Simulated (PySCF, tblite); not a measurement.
**C2H9NSeSi2: geometry, infrared bands and NMR shifts**

Wanted: the infrared bands and NMR shifts of C2H9NSeSi2 (`[SeH][Si@@H]1CC[SiH2]N1`), by calculation.

The runs use tblite 0.8.0 and PySCF 2.14.0, with density-fitted response routines of our own; the level of theory stands in each step. All values are computed, except where a source is named. Atoms are numbered from 0 throughout.

### Step 1. The molecule as given

15 atoms, charge 0, multiplicity 1; geometry from: force field or distance geometry start.

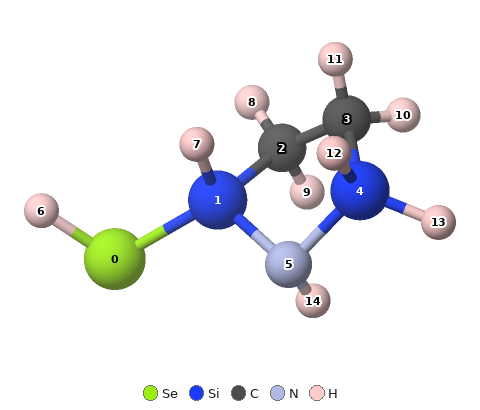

As it starts; selenium green, silicon blue, carbon dark grey, nitrogen light blue, hydrogen pink, atoms numbered.

### Step 2. Relaxing the molecule with GFN2-xTB

The job: settings as JSON, then the geometry in Å.

```
{"job": {"kind": "relax", "xc": "GFN2-xTB", "basis": "xTB"}, "charge": 0, "multiplicity": 1}
Se     3.192800     0.820300     0.209100
Si     0.956100     0.617700     0.225200
C      0.337000    -1.132100     0.352300
C     -1.161100    -0.944800     0.252600
Si    -1.500600     0.514900    -0.831000
N      0.140600     1.084200    -1.306400
H      3.633400     1.361100     1.588000
H      0.287100     1.406400     1.291100
H      0.683500    -1.651500     1.254900
H      0.667500    -1.662100    -0.560400
H     -1.647300    -1.840500    -0.212800
H     -1.634700    -0.851900     1.261900
H     -2.061500     1.589600     0.022300
H     -2.330500     0.202400    -1.987400
H      0.433300     0.494200    -2.098300
```

Command:

```
OMP_NUM_THREADS=1 python probes_run.py task.json out
```

One launch serves the whole session: the jobs run in the order shown.

Output:

```text
step      E/eV     max force
  0    -502.05822    2.250
  1    -502.26064    1.051
  2    -502.35225    0.592
  3    -502.39667    0.638
  4    -502.44532    0.839
  5    -502.50287    0.898
  6    -502.54925    0.676
  7    -502.58261    0.460
  8    -502.61846    0.452
  9    -502.65093    0.605
 10    -502.68247    0.569
 11    -502.70655    0.364
 12    -502.71978    0.310
 13    -502.72811    0.289
 14    -502.73913    0.361
 15    -502.75129    0.332
 16    -502.76444    0.281
 17    -502.77886    0.347
 18    -502.79307    0.574
 19    -502.81207    0.470
 20    -502.82877    0.386
 21    -502.84846    0.261
 22    -502.85662    0.543
 23    -502.88142    0.660
 24    -502.89880    0.553
 25    -502.91959    0.503
 26    -502.93389    0.305
 27    -502.92612    1.503
 28    -502.95995    0.368
 29    -502.97204    0.320
 30    -502.98619    0.784
 31    -502.99477    0.181
 32    -502.99914    0.183
 33    -503.01117    0.385
 34    -503.01594    0.274
 35    -503.01919    0.317
 36    -503.02430    0.235
 37    -503.02662    0.152
 38    -503.02947    0.137
 39    -503.03240    0.174
 40    -503.03637    0.259
 41    -503.04149    0.281
 42    -503.04744    0.198
 43    -503.05322    0.169
 44    -503.05892    0.188
 45    -503.06428    0.176
 46    -503.06798    0.140
 47    -503.07035    0.109
 48    -503.07229    0.103
 49    -503.07361    0.114
 50    -503.07468    0.086
 51    -503.07582    0.071
 52    -503.07694    0.074
 53    -503.07843    0.126
 54    -503.08004    0.143
 55    -503.08136    0.101
 56    -503.08222    0.080
 57    -503.08283    0.070
 58    -503.08352    0.069
 59    -503.08433    0.084
 60    -503.08513    0.085
 61    -503.08574    0.064
 62    -503.08619    0.077
 63    -503.08656    0.059
 64    -503.08688    0.033
 65    -503.08712    0.033
 66    -503.08730    0.034
 67    -503.08749    0.040
 68    -503.08772    0.031
 69    -503.08796    0.034
 70    -503.08816    0.031
 71    -503.08833    0.030
 72    -503.08852    0.031
 73    -503.08876    0.038
 74    -503.08907    0.048
 75    -503.08939    0.041
 76    -503.08966    0.045
 77    -503.08987    0.057
 78    -503.09008    0.062
 79    -503.09038    0.062
 80    -503.09082    0.060
 81    -503.09132    0.057
 82    -503.09173    0.039
 83    -503.09204    0.039
 84    -503.09231    0.041
 85    -503.09255    0.042
 86    -503.09277    0.034
 87    -503.09296    0.031
 88    -503.09312    0.027
 89    -503.09327    0.029
 90    -503.09343    0.025
 91    -503.09357    0.027
 92    -503.09378    0.028
 93    -503.09399    0.034
 94    -503.09417    0.028
 95    -503.09429    0.023
 96    -503.09438    0.027
 97    -503.09449    0.027
 98    -503.09464    0.041
 99    -503.09482    0.042
100    -503.09499    0.041
101    -503.09511    0.027
102    -503.09524    0.026
103    -503.09543    0.039
104    -503.09565    0.048
105    -503.09592    0.040
106    -503.09616    0.037
107    -503.09636    0.048
108    -503.09659    0.051
109    -503.09693    0.050
110    -503.09736    0.044
111    -503.09781    0.047
112    -503.09813    0.057
113    -503.09686    0.209
114    -503.09848    0.052
115    -503.09870    0.050
116    -503.09516    0.382
117    -503.09950    0.064
118    -503.09996    0.057
119    -503.09761    0.337
120    -503.10086    0.050
121    -503.10124    0.034
122    -503.10162    0.090
123    -503.10181    0.037
124    -503.10196    0.026
125    -503.10235    0.052
126    -503.10258    0.049
127    -503.10295    0.025
128    -503.10316    0.026
129    -503.10336    0.039
130    -503.10347    0.043
131    -503.10361    0.044
132    -503.10382    0.043
133    -503.10409    0.041
134    -503.10438    0.032
135    -503.10456    0.035
136    -503.10458    0.056
137    -503.10469    0.025
138    -503.10474    0.020
139    -503.10483    0.015
140    -503.10498    0.018
141    -503.10508    0.025
142    -503.10520    0.027
143    -503.10528    0.020
144    -503.10531    0.038
145    -503.10538    0.015
146    -503.10540    0.015
147    -503.10545    0.013
148    -503.10548    0.012
149    -503.10551    0.013
150    -503.10553    0.014
151    -503.10555    0.012
152    -503.10556    0.009
```

Step by step: (not every step is listed)

| step | energy from step 0 (eV) | largest force (eV/Å) |
| --- | --- | --- |
| 0 | 0.0000 | 2.2502 |
| 1 | -0.2024 | 1.0515 |
| 2 | -0.2940 | 0.5917 |
| 3 | -0.3384 | 0.6381 |
| 4 | -0.3871 | 0.8386 |
| 5 | -0.4446 | 0.8981 |
| 6 | -0.4910 | 0.6757 |
| 7 | -0.5244 | 0.4599 |
| 8 | -0.5602 | 0.4522 |
| 21 | -0.7902 | 0.2606 |
| 34 | -0.9577 | 0.2745 |
| 47 | -1.0121 | 0.1088 |
| 60 | -1.0269 | 0.0849 |
| 73 | -1.0305 | 0.0376 |
| 86 | -1.0345 | 0.0341 |
| 99 | -1.0366 | 0.0416 |
| 112 | -1.0399 | 0.0565 |
| 125 | -1.0441 | 0.0524 |
| 138 | -1.0465 | 0.0196 |
| 147 | -1.0472 | 0.0125 |
| 148 | -1.0473 | 0.0123 |
| 149 | -1.0473 | 0.0132 |
| 150 | -1.0473 | 0.0140 |
| 151 | -1.0473 | 0.0119 |
| 152 | -1.0473 | 0.0092 |

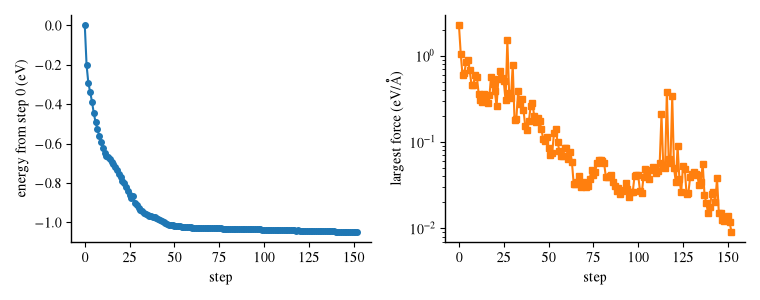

Energy and largest force along the relaxation.

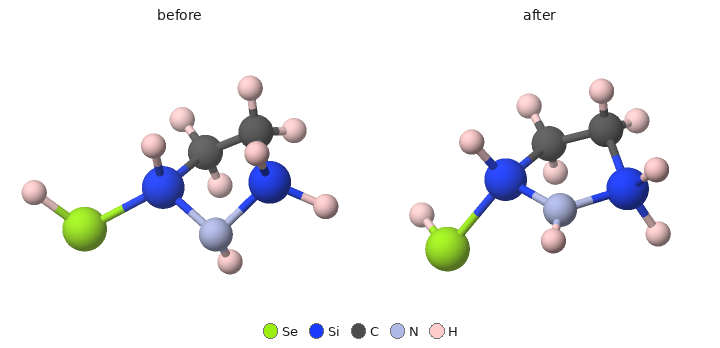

Before and after, at one scale.

Distances of close pairs at the start and the end, largest changes first:

| bond | before (Å) | after (Å) | change (Å) |
| --- | --- | --- | --- |
| Se0–H6 | 1.545 | 1.432 | -0.113 |
| Si1–N5 | 1.797 | 1.721 | -0.076 |
| Si4–N5 | 1.801 | 1.738 | -0.063 |
| Se0–Si1 | 2.246 | 2.299 | +0.053 |
| C3–Si4 | 1.849 | 1.902 | +0.053 |
| Si1–C2 | 1.860 | 1.897 | +0.037 |
| C3–H10 | 1.120 | 1.090 | -0.030 |
| C3–H11 | 1.119 | 1.091 | -0.027 |

The final coordinates are the input of the step that follows.

### Step 3. Vibrational analysis with GFN2-xTB

The job: settings as JSON, then the geometry in Å.

```
{"job": {"kind": "ir", "xc": "GFN2-xTB", "basis": "xTB"}, "charge": 0, "multiplicity": 1}
Se     3.089946     0.939758    -0.368024
Si     0.955555     0.756358     0.466319
C      0.310862    -1.023401     0.595876
C     -1.186368    -0.980232     0.283415
Si    -1.500646     0.286771    -1.099738
N     -0.157434     1.321210    -0.718707
H      3.666024     0.005944     0.552766
H      0.898838     1.532399     1.709494
H      0.493128    -1.473884     1.571409
H      0.817936    -1.648481    -0.141452
H     -1.553690    -1.977212     0.039905
H     -1.723766    -0.662937     1.178608
H     -2.747824     1.034135    -0.936462
H     -1.368895    -0.275984    -2.446497
H      0.001919     2.173546    -1.225789
```

Output:

```text
mode    cm-1     km/mol
  1      47.8     12.00
  2      56.9      4.63
  3     105.7      7.78
  4     147.6      2.66
  5     180.2      2.91
  6     290.6     28.84
  7     366.7      5.68
  8     378.2     34.72
  9     427.6     67.96
 10     487.0     61.02
 11     538.1     44.13
 12     556.1     45.61
 13     586.2     12.06
 14     642.0    126.34
 15     657.2    312.03
 16     692.2    100.49
 17     718.9    144.66
 18     775.0     77.78
 19     793.7    207.81
 20     811.0    108.98
 21     832.8    182.35
 22     929.0    149.39
 23    1050.7      5.37
 24    1063.6     38.82
 25    1132.1    318.98
 26    1137.9     15.56
 27    1267.5      3.21
 28    1285.0      2.49
 29    1473.5      1.02
 30    1491.9      2.17
 31    2102.5    369.73
 32    2210.8    221.18
 33    2231.7    490.80
 34    2259.5    303.06
 35    2961.2     15.09
 36    2974.1     75.65
 37    2981.9     31.77
 38    2992.8     29.84
 39    3506.4      1.37
```

Hardware: 1 thread of Arm Neoverse V1, shared host.

The strongest bands and the atoms that carry them (share of the mass-weighted mode):

| cm⁻¹ | km/mol | atoms |
| --- | --- | --- |
| 657 | 312.0 | H7 81 % |
| 794 | 207.8 | H12 25 %, H13 23 %, C2 15 %, Si1 11 % |
| 833 | 182.3 | Si4 13 %, H11 12 %, H10 12 %, C3 11 % |
| 1132 | 319.0 | H14 61 %, N5 32 % |
| 2102 | 369.7 | H6 99 % |
| 2211 | 221.2 | H7 95 % |
| 2232 | 490.8 | H13 84 %, H12 11 % |
| 2260 | 303.1 | H12 86 %, H13 12 % |

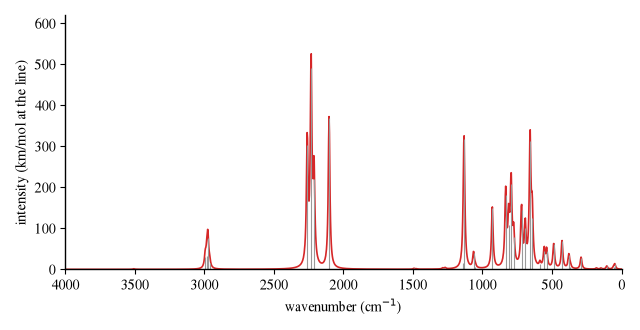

The infrared spectrum from these modes, unscaled. Lines are broadened to a width of 14 cm⁻¹ (Lorentzian).

### Step 4. Shielding tensors: PBE0/pcSseg-1

Settings changed since step 3:

```diff
@@ -1,2 +1,2 @@
-{"job": {"kind": "ir", "xc": "GFN2-xTB", "basis": "xTB"}, "charge": 0, "multiplicity": 1}
+{"job": {"kind": "nmr", "xc": "PBE0", "basis": "pcSseg-1"}, "charge": 0, "multiplicity": 1}
 Se     3.089946     0.939758    -0.368024
```

With the program's defaults for keys left out, this is: GIAO PBE0/pcSseg-1 NMR shielding, non-relativistic, gas phase.

Output:

```text
coarse grid: 57888 points
cycle   1  E = -3115.9471378725  dE = -4.333e-01  |g| = 8.335e-01  |ddm| = 3.695e+00
cycle   2  E = -3115.8905786281  dE =  5.656e-02  |g| = 8.080e-01  |ddm| = 1.147e+00
cycle   3  E = -3116.0131366205  dE = -1.226e-01  |g| = 2.235e-01  |ddm| = 8.992e-01
cycle   4  E = -3116.0239696001  dE = -1.083e-02  |g| = 3.818e-02  |ddm| = 2.306e-01
cycle   5  E = -3116.0242167097  dE = -2.471e-04  |g| = 1.499e-02  |ddm| = 4.666e-02
cycle   6  E = -3116.0242715352  dE = -5.483e-05  |g| = 2.193e-03  |ddm| = 1.494e-02
cycle   7  E = -3116.0242725641  dE = -1.029e-06  |g| = 8.162e-04  |ddm| = 3.296e-03
final grid: 118688 points
cycle   8  E = -3116.0242394995  dE =  1.616e-08  |g| = 9.551e-04  |ddm| = 2.576e-03
cycle   9  E = -3116.0242393600  dE =  1.396e-07  |g| = 1.216e-03  |ddm| = 2.651e-03
cycle  10  E = -3116.0242397573  dE = -3.974e-07  |g| = 9.885e-05  |ddm| = 1.449e-03
cycle  11  E = -3116.0242397595  dE = -2.230e-09  |g| = 1.361e-05  |ddm| = 1.030e-04
cycle  12  E = -3116.0242397596  dE = -4.366e-11  |g| = 5.131e-06  |ddm| = 2.185e-05
converged SCF energy = -3116.0242397596

GIAO shielding tensors (ppm)
atom      isotropic    diamagn.    paramagn.     s11        s22        s33       span
  0 Se    2170.663    3001.910    -831.247   1944.569   2094.776   2472.644    528.074
  1 Si     340.374     878.759    -538.385    297.214    349.434    374.474     77.261
  2 C      169.130     254.276     -85.147    156.628    169.090    181.672     25.044
  3 C      179.002     252.389     -73.386    164.671    177.934    194.402     29.730
  4 Si     371.361     879.782    -508.421    330.049    362.487    421.546     91.497
  5 N      245.850     324.786     -78.936    222.933    235.076    279.540     56.608
  6 H       31.639      30.592       1.047     21.553     26.416     46.949     25.396
  7 H       25.680      28.561      -2.881     20.766     24.544     31.730     10.964
  8 H       30.279      31.201      -0.921     24.726     29.099     37.013     12.287
  9 H       30.691      32.434      -1.743     25.398     30.052     36.624     11.227
 10 H       30.432      30.050       0.382     24.874     27.615     38.807     13.934
 11 H       30.622      31.141      -0.519     25.551     27.829     38.486     12.935
 12 H       26.718      28.605      -1.888     22.976     24.041     33.136     10.160
 13 H       26.677      29.082      -2.405     22.866     24.140     33.024     10.158
 14 H       31.637      31.028       0.609     22.032     29.203     43.677     21.645
```

Run time: 37 s. Hardware: 1 thread of Arm Neoverse V1, shared host; peak memory 0.98 GiB.

Shifts follow as δ = σ(reference) − σ, with reference shieldings (ppm) from runs at the same level and on the same kind of geometry: 1H TMS 31.72, 13C TMS 186.9, 29Si TMS 349.2, 15N NH3 267.7, 77Se Me2Se 1758. The references are single molecules in the gas phase, so shifts against H2O, NH3, PH3, H3PO4 or CFCl3 are not on the usual liquid scales and can be off by tens of ppm.

| atoms | environment | σ (ppm) | δ (ppm) |
| --- | --- | --- | --- |
| C2 | sp3 CH2 bonded to Si | 169.1 | 17.8 |
| C3 | sp3 CH2 bonded to Si | 179.0 | 7.9 |
| H7 | hydrogen on a silicon bonded to C, N, Se, in a 5-membered ring | 25.68 | 6.04 |
| H13 | hydrogen on a silicon bonded to C, N, in a 5-membered ring | 26.68 | 5.04 |
| H12 | hydrogen on a silicon bonded to C, N, in a 5-membered ring | 26.72 | 5.00 |
| H8 | hydrogen on an sp3 CH2 bonded to Si | 30.28 | 1.44 |
| H10 | hydrogen on an sp3 CH2 bonded to Si | 30.43 | 1.29 |
| H11 | hydrogen on an sp3 CH2 bonded to Si | 30.62 | 1.09 |
| H9 | hydrogen on an sp3 CH2 bonded to Si | 30.69 | 1.03 |
| H14 | hydrogen on a nitrogen bonded to 2 Si, in a 5-membered ring | 31.64 | 0.08 |
| H6 | hydrogen on a selenium bonded to Si | 31.64 | 0.08 |
| Se0 | selenium bonded to Si, H | 2171 | -412 |
| Si1 | silicon bonded to C, N, Se, H, in a 5-membered ring | 340.4 | 8.8 |
| Si4 | silicon bonded to C, N, 2 H, in a 5-membered ring | 371.4 | -22.2 |
| N5 | nitrogen bonded to 2 Si, H, in a 5-membered ring | 245.8 | 21.9 |

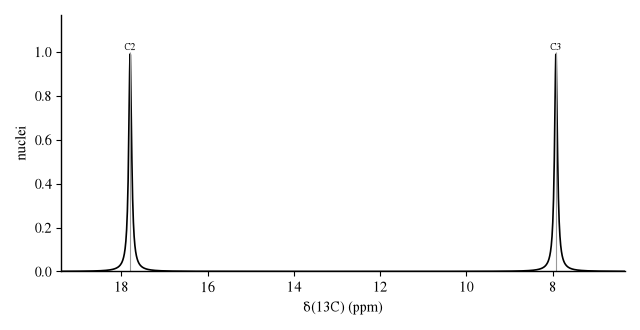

13C lines at the computed shifts, without couplings. Lines are broadened to a width of 0.08 ppm (Lorentzian).

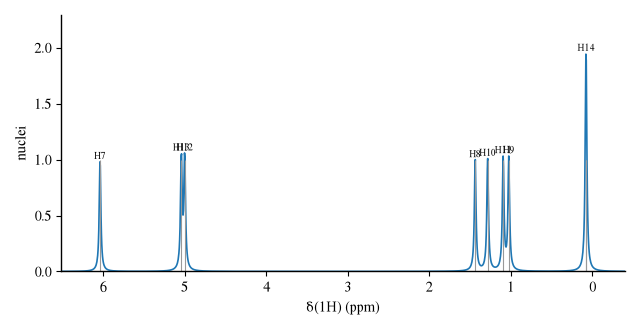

1H lines at the computed shifts, without couplings. Lines are broadened to a width of 0.02 ppm (Lorentzian).

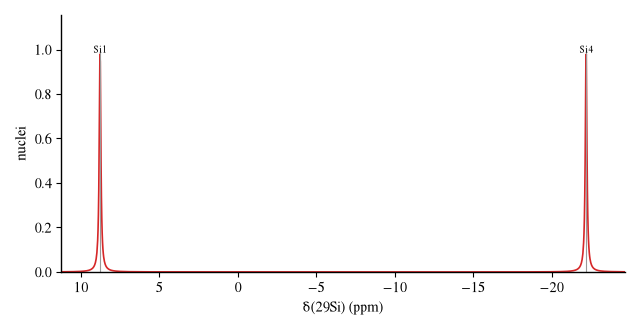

29Si lines at the computed shifts, without couplings. Lines are broadened to a width of 0.12 ppm (Lorentzian).

Charges from the same density, by scheme (e):

| atoms | Mulliken | IAO | Hirshfeld | ESP fit |
| --- | --- | --- | --- | --- |
| Se0 | -0.46 | -0.27 | -0.12 | -0.31 |
| Si1 | 0.95 | 0.91 | 0.35 | 0.34 |
| C2 | -0.54 | -0.54 | -0.16 | -0.01 |
| C3 | -0.55 | -0.54 | -0.16 | -0.12 |
| Si4 | 0.79 | 0.89 | 0.38 | 0.47 |
| N5 | -0.83 | -0.94 | -0.33 | -0.71 |

ESP fit charges:

Se0 -0.31; Si1 0.34; C2 -0.01; C3 -0.12; Si4 0.47; N5 -0.71; H6 0.15; H7 -0.09; H8 0.02; H9 0.00; H10 0.03; H11 0.05; H12 -0.12; H13 -0.11; H14 0.41

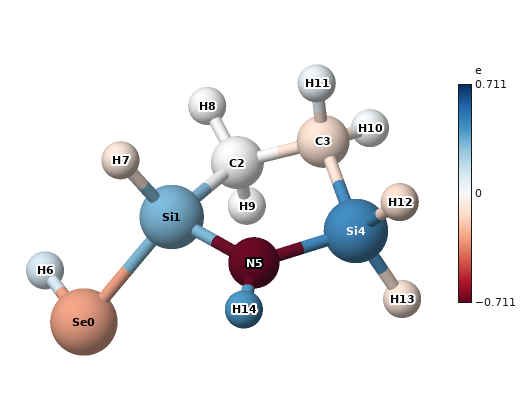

ESP fit charges, as colours on the atoms.

Mayer bond orders: Se0–Si1 0.93, Si1–C2 0.91, C2–C3 1.02, C3–Si4 0.91, Si4–N5 0.95, N5–Si1 0.99.

Ring of atoms Si1, C2, C3, Si4, N5: NICS(0) -5.1, NICS(1) -3.1, NICS(1)zz -1.1 ppm (means of both faces).

### Step 5. Summary of results

| quantity | value |
| --- | --- |
| strongest single infrared mode (GFN2-xTB) | 2232 cm⁻¹, 491 km/mol |
| zero-point energy (GFN2-xTB) | 64.5 kcal/mol |
| 13C shifts against TMS (PBE0/pcSseg-1) | 17.8, 7.9 ppm |
| 1H shifts against TMS (PBE0/pcSseg-1) | 6.04, 5.04, 5.00, 1.44, 1.29, 1.09, 1.03, 0.08, 0.08 ppm |
| 77Se shifts against Me2Se (PBE0/pcSseg-1) | -412 ppm |
| 29Si shifts against TMS (PBE0/pcSseg-1) | 8.8, -22.2 ppm |
| 15N shifts against NH3 (PBE0/pcSseg-1) | 21.9 ppm |

**Reading.** The optimisation took 152 steps and gained 1.047 eV; among the close pairs (by a distance rule), Se0–H6 changed most, from 1.545 to 1.432 Å. All 39 modes are real, so the xTB geometry is a minimum. The strongest single mode, at 2232 cm⁻¹, moves mainly H13. GFN2-xTB is a fitted tight-binding method: band positions and strengths are rough. Its intensities can rank the bands wrongly. At PBE0/pcSseg-1: Shielding is most anisotropic at Se0 (span 528 ppm, paramagnetic term -831 ppm). Spin-orbit coupling is left out, which matters for shieldings and couplings at and beside the heavy atoms.
